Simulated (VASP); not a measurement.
# From one sheet to two: 1T-TiS2 monolayer, part 7 of 7

Aim: relax 1T-TiS2 monolayer, place its levels against the vacuum, then find how two sheets stack and bind.

VASP 6.6.1; r2SCAN with rVV10, no spin polarisation; plane waves and PAW (Ti, S).

So far. Step 11 (A rigid stacking): Energy at zero smearing: -65.53530 eV.

### 13. Levels and bands of the bilayer

The same static run as for one sheet shows what the neighbour does to the levels.

INCAR reads:

```
SYSTEM = TiS2
PREC = Normal
ENCUT = 350
EDIFF = 1E-06
NELM = 120
ISMEAR = 0
SIGMA = 0.03
LREAL = .FALSE.
ALGO = Normal
METAGGA = R2SCAN
LUSE_VDW = .TRUE.
IVDW_NL = 2
BPARAM = 11.95
CPARAM = 0.0093
LASPH = .TRUE.
NBANDS = 22
LORBIT = 11
LWAVE = .FALSE.
LCHARG = .FALSE.
KPAR = 4
IDIPOL = 3
LDIPOL = .TRUE.
DIPOL = 0.5 0.5 0.5
LVHAR = .TRUE.
LVACPOTAV = .TRUE.
NEDOS = 1500
```

POSCAR reads:

```
TiS2
1.0
    3.4025475763      0.0000000000      0.0000000000
   -1.7012737881      2.9466926386      0.0000000000
    0.0000000000      0.0000000000     25.7424374952
Ti S
2 4
Direct
    0.0000000000      0.0000000000      0.3881522407
    0.0000000000      0.0000000000      0.6118477593
    0.3333333300      0.6666666700      0.3332861685
    0.6666666700      0.3333333300      0.4428412085
    0.3333333300      0.6666666700      0.5571587915
    0.6666666700      0.3333333300      0.6667138315
```

KPOINTS reads:

```
Automatic mesh
0
Gamma
12 12 1
0 0 0
```

KPOINTS_OPT reads:

```
Line mode
14
Line-mode
Reciprocal
  0.00000000   0.00000000   0.00000000 GAMMA
  0.50000000   0.00000000   0.00000000 M

  0.50000000   0.00000000   0.00000000 M
  0.33333333   0.33333333   0.00000000 K

  0.33333333   0.33333333   0.00000000 K
  0.00000000   0.00000000   0.00000000 GAMMA
```

PAW data sets: Ti and S (PBE family, release 64).

Launch:

```console
$ mpirun -np 4 vasp_std
```

Log:

```text
[... set-up lines as in an earlier step ...]
 entering main loop
       N       E                     dE             d eps       ncg     rms          rms(c)
Total rVV10 correction in eV:      0.8521001    41.0300790
Total rVV10 correction in eV:      0.8521001    41.0300790
Total rVV10 correction in eV:      0.8521001    41.0300790
Total rVV10 correction in eV:      0.8521001    41.0300790
DAV:   1     0.219192462260E+03    0.21919E+03   -0.92178E+03   836   0.848E+02
DAV:   2    -0.347836846391E+02   -0.25398E+03   -0.24670E+03  1206   0.217E+02
DAV:   3    -0.767825205836E+02   -0.41999E+02   -0.40294E+02  1106   0.998E+01
DAV:   4    -0.783623766541E+02   -0.15799E+01   -0.15438E+01  1030   0.228E+01
DAV:   5    -0.784167839415E+02   -0.54407E-01   -0.54397E-01  1122   0.432E+00    0.257E+01
Total rVV10 correction in eV:      0.8655107    41.0314575
Total rVV10 correction in eV:      0.8655107    41.0314575
Total rVV10 correction in eV:      0.8655107    41.0314575
Total rVV10 correction in eV:      0.8655107    41.0314575
DAV:   6    -0.666411286708E+02    0.11776E+02   -0.52842E+01  1106   0.453E+01    0.144E+01
Total rVV10 correction in eV:      0.8581385    41.0335460
Total rVV10 correction in eV:      0.8581385    41.0335460
Total rVV10 correction in eV:      0.8581385    41.0335460
Total rVV10 correction in eV:      0.8581385    41.0335460
DAV:   7    -0.666247449048E+02    0.16384E-01   -0.23837E+01  1082   0.412E+01    0.112E+01
Total rVV10 correction in eV:      0.8624424    41.0311754
Total rVV10 correction in eV:      0.8624424    41.0311754
Total rVV10 correction in eV:      0.8624424    41.0311754
Total rVV10 correction in eV:      0.8624424    41.0311754
DAV:   8    -0.657435328253E+02    0.88121E+00   -0.10385E+01  1036   0.229E+01    0.418E+00
Total rVV10 correction in eV:      0.8635429    41.0316475
Total rVV10 correction in eV:      0.8635429    41.0316475
Total rVV10 correction in eV:      0.8635429    41.0316475
Total rVV10 correction in eV:      0.8635429    41.0316475
DAV:   9    -0.655618503386E+02    0.18168E+00   -0.17827E+00  1042   0.108E+01    0.116E+00
Total rVV10 correction in eV:      0.8643552    41.0313492
Total rVV10 correction in eV:      0.8643552    41.0313492
Total rVV10 correction in eV:      0.8643552    41.0313492
Total rVV10 correction in eV:      0.8643552    41.0313492
DAV:  10    -0.655493719779E+02    0.12478E-01   -0.83437E-02  1216   0.227E+00    0.888E-01
Total rVV10 correction in eV:      0.8664081    41.0312425
Total rVV10 correction in eV:      0.8664081    41.0312425
Total rVV10 correction in eV:      0.8664081    41.0312425
Total rVV10 correction in eV:      0.8664081    41.0312425
DAV:  11    -0.655511383316E+02   -0.17664E-02   -0.14599E-02  1170   0.716E-01    0.554E-01
Total rVV10 correction in eV:      0.8697349    41.0310753
Total rVV10 correction in eV:      0.8697349    41.0310753
Total rVV10 correction in eV:      0.8697349    41.0310753
Total rVV10 correction in eV:      0.8697349    41.0310753
DAV:  12    -0.655519787406E+02   -0.84041E-03   -0.53502E-03  1018   0.567E-01    0.301E-01
Total rVV10 correction in eV:      0.8699121    41.0309942
Total rVV10 correction in eV:      0.8699121    41.0309942
Total rVV10 correction in eV:      0.8699121    41.0309942
Total rVV10 correction in eV:      0.8699121    41.0309942
DAV:  13    -0.655520405561E+02   -0.61815E-04   -0.33043E-04   950   0.113E-01    0.260E-01
Total rVV10 correction in eV:      0.8700783    41.0308068
Total rVV10 correction in eV:      0.8700783    41.0308068
Total rVV10 correction in eV:      0.8700783    41.0308068
Total rVV10 correction in eV:      0.8700783    41.0308068
DAV:  14    -0.655524815403E+02   -0.44098E-03   -0.23463E-04   842   0.100E-01    0.750E-02
Total rVV10 correction in eV:      0.8706634    41.0305394
Total rVV10 correction in eV:      0.8706634    41.0305394
Total rVV10 correction in eV:      0.8706634    41.0305394
Total rVV10 correction in eV:      0.8706634    41.0305394
DAV:  15    -0.655529747720E+02   -0.49323E-03   -0.67602E-04   924   0.153E-01    0.823E-02
Total rVV10 correction in eV:      0.8711051    41.0304133
Total rVV10 correction in eV:      0.8711051    41.0304133
Total rVV10 correction in eV:      0.8711051    41.0304133
Total rVV10 correction in eV:      0.8711051    41.0304133
DAV:  16    -0.655531690213E+02   -0.19425E-03   -0.84393E-05   906   0.686E-02    0.572E-02
Total rVV10 correction in eV:      0.8716123    41.0302691
Total rVV10 correction in eV:      0.8716123    41.0302691
Total rVV10 correction in eV:      0.8716123    41.0302691
Total rVV10 correction in eV:      0.8716123    41.0302691
DAV:  17    -0.655534437847E+02   -0.27476E-03   -0.10189E-04   836   0.682E-02    0.341E-02
Total rVV10 correction in eV:      0.8719048    41.0301346
Total rVV10 correction in eV:      0.8719048    41.0301346
Total rVV10 correction in eV:      0.8719048    41.0301346
Total rVV10 correction in eV:      0.8719048    41.0301346
DAV:  18    -0.655537367477E+02   -0.29296E-03   -0.87635E-05   890   0.658E-02    0.232E-02
Total rVV10 correction in eV:      0.8719345    41.0301082
Total rVV10 correction in eV:      0.8719345    41.0301082
Total rVV10 correction in eV:      0.8719345    41.0301082
Total rVV10 correction in eV:      0.8719345    41.0301082
DAV:  19    -0.655538152777E+02   -0.78530E-04   -0.89070E-06   918   0.184E-02    0.302E-02
Total rVV10 correction in eV:      0.8720242    41.0300611
Total rVV10 correction in eV:      0.8720242    41.0300611
Total rVV10 correction in eV:      0.8720242    41.0300611
Total rVV10 correction in eV:      0.8720242    41.0300611
DAV:  20    -0.655540537061E+02   -0.23843E-03   -0.40599E-05   842   0.261E-02    0.683E-03
Total rVV10 correction in eV:      0.8720101    41.0300661
Total rVV10 correction in eV:      0.8720101    41.0300661
Total rVV10 correction in eV:      0.8720101    41.0300661
Total rVV10 correction in eV:      0.8720101    41.0300661
DAV:  21    -0.655540914081E+02   -0.37702E-04   -0.11623E-05   926   0.229E-02    0.115E-02
Total rVV10 correction in eV:      0.8719552    41.0300729
Total rVV10 correction in eV:      0.8719552    41.0300729
Total rVV10 correction in eV:      0.8719552    41.0300729
Total rVV10 correction in eV:      0.8719552    41.0300729
DAV:  22    -0.655541083484E+02   -0.16940E-04   -0.34084E-06   748   0.150E-02    0.213E-03
Total rVV10 correction in eV:      0.8719257    41.0300910
Total rVV10 correction in eV:      0.8719257    41.0300910
Total rVV10 correction in eV:      0.8719257    41.0300910
Total rVV10 correction in eV:      0.8719257    41.0300910
DAV:  23    -0.655541219837E+02   -0.13635E-04   -0.24487E-06   664   0.107E-02    0.493E-03
Total rVV10 correction in eV:      0.8719140    41.0301067
Total rVV10 correction in eV:      0.8719140    41.0301067
Total rVV10 correction in eV:      0.8719140    41.0301067
Total rVV10 correction in eV:      0.8719140    41.0301067
DAV:  24    -0.655541316151E+02   -0.96314E-05   -0.17111E-06   638   0.968E-03    0.354E-03
Total rVV10 correction in eV:      0.8719092    41.0301111
Total rVV10 correction in eV:      0.8719092    41.0301111
Total rVV10 correction in eV:      0.8719092    41.0301111
Total rVV10 correction in eV:      0.8719092    41.0301111
DAV:  25    -0.655541337959E+02   -0.21808E-05   -0.47901E-07   482   0.569E-03    0.251E-03
Total rVV10 correction in eV:      0.8719111    41.0301032
Total rVV10 correction in eV:      0.8719111    41.0301032
Total rVV10 correction in eV:      0.8719111    41.0301032
Total rVV10 correction in eV:      0.8719111    41.0301032
DAV:  26    -0.655541360784E+02   -0.22825E-05   -0.31592E-07   462   0.479E-03    0.346E-03
Total rVV10 correction in eV:      0.8719126    41.0300961
Total rVV10 correction in eV:      0.8719126    41.0300961
Total rVV10 correction in eV:      0.8719126    41.0300961
Total rVV10 correction in eV:      0.8719126    41.0300961
DAV:  27    -0.655541387205E+02   -0.26421E-05   -0.60495E-07   512   0.663E-03    0.393E-03
Total rVV10 correction in eV:      0.8719104    41.0300952
Total rVV10 correction in eV:      0.8719104    41.0300952
Total rVV10 correction in eV:      0.8719104    41.0300952
Total rVV10 correction in eV:      0.8719104    41.0300952
DAV:  28    -0.655541392701E+02   -0.54961E-06   -0.12906E-07   418   0.350E-03
 [... a notice as in an earlier step ...]

Total rVV10 correction in eV:      0.8719087    41.0300924
Total rVV10 correction in eV:      0.8719087    41.0300924
Total rVV10 correction in eV:      0.8719087    41.0300924
Total rVV10 correction in eV:      0.8719087    41.0300924
Total rVV10 correction in eV:      0.8719088    41.0300943
Total rVV10 correction in eV:      0.8719088    41.0300943
Total rVV10 correction in eV:      0.8719088    41.0300943
Total rVV10 correction in eV:      0.8719088    41.0300943
   1 F= -.65554139E+02 E0= -.65554130E+02  d E =-.178354E-04
 Start KPOINTS_OPT (optional k-point list driver)
k-point batch [1-19\42]
       N       E                     dE             ncg
DAV:   1     0.136122890868E+03   -0.10205E+05      836
DAV:   2    -0.362149571899E+04   -0.37576E+04     1018
DAV:   3    -0.427883223007E+04   -0.65734E+03     1144
DAV:   4    -0.431203828306E+04   -0.33206E+02      968
DAV:   5    -0.431411691255E+04   -0.20786E+01     1042
DAV:   6    -0.431450488231E+04   -0.38797E+00     1064
DAV:   7    -0.431452520268E+04   -0.20320E-01     1032
DAV:   8    -0.431452554967E+04   -0.34699E-03      974
DAV:   9    -0.431452557504E+04   -0.25367E-04      654
DAV:  10    -0.431452557561E+04   -0.56993E-06      474
[...]
k-point batch [39-42\42]
       N       E                     dE             ncg
DAV:   1     0.116356332437E+05   -0.16616E+03      176
DAV:   2     0.109148903599E+05   -0.72074E+03      214
DAV:   3     0.107980103432E+05   -0.11688E+03      264
DAV:   4     0.107860719947E+05   -0.11938E+02      230
DAV:   5     0.107847749949E+05   -0.12970E+01      218
DAV:   6     0.107847503668E+05   -0.24628E-01      238
DAV:   7     0.107847490781E+05   -0.12888E-02      232
DAV:   8     0.107847490575E+05   -0.20645E-04      178
DAV:   9     0.107847490563E+05   -0.11869E-05      152
DAV:  10     0.107847490562E+05   -0.40924E-07      100
```

It took 3.8 min on 4 MPI ranks of AMD EPYC 7R43, shared host; peak memory 1.2 GiB; 12 min of CPU time.

Parts of OUTCAR (step 13):

```text
   NELECT =      32.0000    total number of electrons

 E-fermi :  -1.6403

 k-point     1 :       0.0000    0.0000    0.0000
  band No.  band energies     occupation
    ...
     12      -2.5482      2.00000
     13      -1.7689      2.00000
     14      -1.7689      2.00000
     15      -1.6948      1.98974
     16      -1.6948      1.98971
     17      -1.1905      0.00000
     18      -1.1905      0.00000
     19      -1.1839      0.00000
     20      -1.1839      0.00000
     21      -0.5451      0.00000
    ...

  Total       -0.0491061     -0.0491061     -0.0665069     -0.0000000     -0.0000000     -0.0000000
  in kB       -0.3048299     -0.3048299     -0.4128465     -0.0000000     -0.0000000     -0.0000000
  external PRESSURE =      -0.3408354 kB  Pullay stress =       0.0000000 kB

 POSITION                                       TOTAL-FORCE (eV/Angst)
 -----------------------------------------------------------------------------------
      0.00000      0.00000      9.99198         0.000000      0.000000     -0.012147
      0.00000      0.00000     15.75045        -0.000000     -0.000000      0.012147
     -0.00000      1.96446      8.57960         0.000000      0.000000      0.013196
      1.70127      0.98223     11.39981        -0.000000      0.000000      0.001902
     -0.00000      1.96446     14.34263        -0.000000      0.000000     -0.001902
      1.70127      0.98223     17.16284         0.000000      0.000000     -0.013196
 -----------------------------------------------------------------------------------
    total drift:                                0.000000      0.000000      0.000000

  FREE ENERGIE OF THE ION-ELECTRON SYSTEM (eV)
  ---------------------------------------------------
  free  energy   TOTEN  =       -65.5541392701 eV

  energy  without entropy=      -65.5541214347  energy(sigma->0) =      -65.55413035

 vacuum level on the upper side and lower side of the slab         4.316         4.316

[... 8 parts as in an earlier step ...]

[... 10 further parts left out ...]
```

Numbers from this step:

```
electronic steps                                  : 28
free energy (TOTEN)                               : -65.5541 eV
Fermi energy                                      : -1.640 eV
least gap on mesh and path                        : 0.1118 eV
least direct gap on mesh and path                 : 0.5043 eV
dipole moment                                     : 0, 0, 0 e·Å
vacuum levels                                     : 4.316, 4.316 eV
ionisation potentials of the upper and lower face : 6.011, 6.011 eV
electron affinities of the upper and lower face   : 5.899, 5.899 eV
```

The electronic bands at the labelled points (eV, zero at the valence-band top; v1 is the highest filled band, c1 the lowest empty one):

```csv
point,v4,v3,v2,v1,c1,c2,c3,c4
Γ,-0.07,-0.07,0.00,0.00,0.50,0.50,0.51,0.51
M,-2.35,-1.75,-1.62,-1.48,0.11,0.24,1.56,1.57
K,-2.69,-2.67,-2.51,-2.51,1.25,1.26,1.65,1.65
Γ,-0.07,-0.07,0.00,0.00,0.50,0.50,0.51,0.51
```

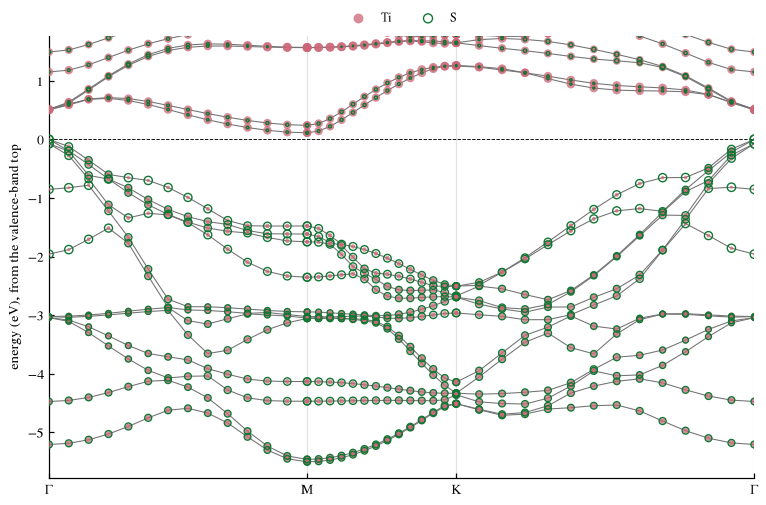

Electronic bands along the path; dots are coloured as in the legend, and their area grows with the weight.

The planar average of the electrostatic potential oscillates, so the rows of the table below give means over windows of 2 Å about each position, cut where the curve ends. Its maxima inside the range that stand out by 2 % of the span (Å: eV): 9.4: -3.44, 10.5: -3.48, 12.9: 5.14, 15.2: -3.48, 16.3: -3.44. Its minima: 8.6: -11.9, 10.0: -4.00, 11.4: -12.0, 14.4: -12.0, 15.8: -4.00, 17.2: -11.9.

Zero at the Fermi level. Planar average of the electrostatic potential against height; means over each step:

```csv
height (Å),planar average of the electrostatic potential (eV)
0,5.96
2,5.96
4,5.96
6,5.91
8,-2.68
10,-4.58
12,-2.66
14,-4.21
16,-5.00
18,-0.622
20,5.94
22,5.96
24,5.96
```

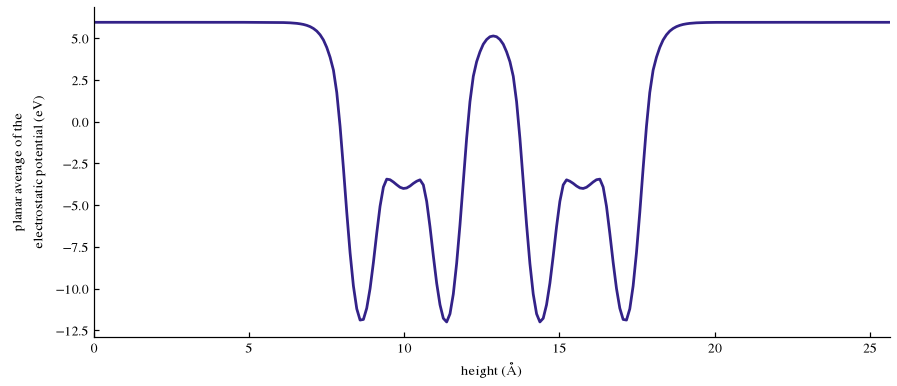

Planar average of the electrostatic potential, plotted against height.

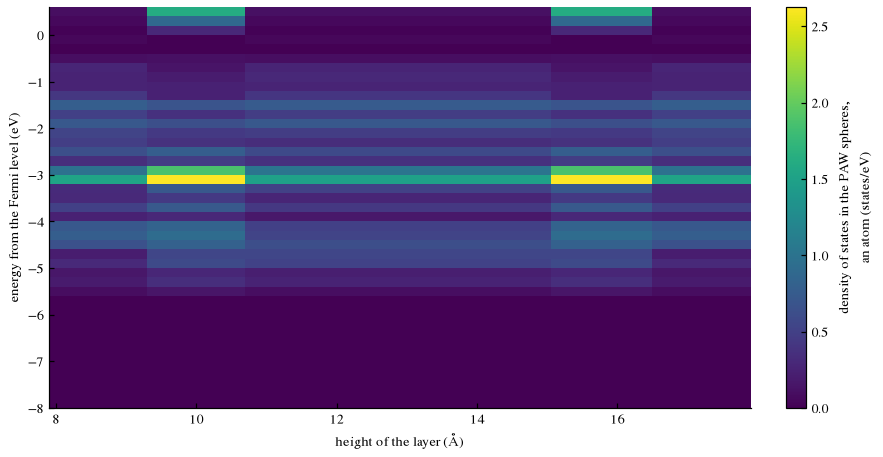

Density of states in the PAW spheres, an atom over height of the layer and energy from the Fermi level.

The map of layer states is cut here 0.5 eV above the Fermi level, so it leaves out the states above that.

The vacuum level lies 6.01 eV above the highest filled level at the upper face; both faces agree, as the slab has next to no dipole.

The program found no field-free point at its default tolerance, but its printed level agrees with the flat part of the planar average.

### 14. Putting the energies together

This step: monolayer and bilayer, r2SCAN + rVV10; plane waves and PAW (VASP 6.6.1).

No new run; the numbers come from the runs before.

This step gave:

* polarisability per area of the slab or monolayer: 0.3786 Å
* binding energy: -20.72 meV/Å²
* interlayer gap: 2.943 Å
* bilayer gap: 0.1118 eV
* bilayer level below vacuum: 6.011 eV
* lattice a: 3.403 Å
* lattice b: 3.403 Å
* thickness: 2.821 Å
* monolayer gap: 0.1822 eV
* ionisation potential at the upper face: 6.002 eV

VASP counts both for electrons: a positive EFIELD is a field along -c, and a positive dipole, in electrons times A, points along -c. Field, by row:

```csv
EFIELD (eV/Å),dipole along z of the monolayer (e Å),energy change of the monolayer (eV)
-0.1,-0.02636,-0.001321
0,0,0
0.1,0.02636,-0.001321
```

Rigid sheets, 3.1 Å apart. Stackings, by row:

```csv
stacking,energy above the lowest (meV/Å²)
"same orientation, shift 0.00 0.00",0
"turned by 180 degrees, shift 0.33 0.67",1.374
"same orientation, shift 0.67 0.33",2.487
"turned by 180 degrees, shift 0.00 0.00",11.24
"same orientation, shift 0.33 0.67",11.33
```

The polarisability is the slope of the dipole against the field, as a volume for each unit of area.

### 15. Outcome

| Quantity | Value |
| --- | --- |
| lattice a | 3.40 Å |
| monolayer gap | 0.182 eV |
| binding energy | -20.7 meV/Å² |
| interlayer gap | 2.94 Å |
| bilayer gap | 0.112 eV |
| polarisability per area of the slab or monolayer | 0.379 Å |

The monolayer relaxes to a = 3.403 Å and has a gap of 0.18 eV. The ionisation potential is 6.00 eV at both faces. Of 5 rigid stackings the lowest has the upper sheet in the same orientation and shifted by (0.00, 0.00) in cell vectors, and the highest lies 11.3 meV/Å² above it. Relaxed, the sheets lie 2.94 Å apart and bind by 20.7 meV/Å². The second sheet narrows the gap, to 0.11 eV. All runs are without spin polarisation. The bilayer keeps the monolayer's lattice, and only high-symmetry stackings were tried. Semilocal gaps are too small. A relaxation stopped short of its threshold, at a residual force of 0.01 eV/Å, so the energy of that state, where it is used, is an upper bound.

[Lines on the potential files, build, host, timing and source positions are cut from VASP's logs without a mark.]

[Logs are printed without paths, hosts, clocks, repeated set-up lines and the standing remarks that a program may print on its own settings, such as how far it seeks lower states.]

[Hosts, paths, dates, database ids (printed as entryN), source tags and the programs' standing remarks are cut or masked in the printed files.]

[Runs that stopped without an error message from VASP are left out.]

[In band tables of VASP the shares of atoms and orbitals are scaled to a sum of 1 inside the atoms' spheres.]
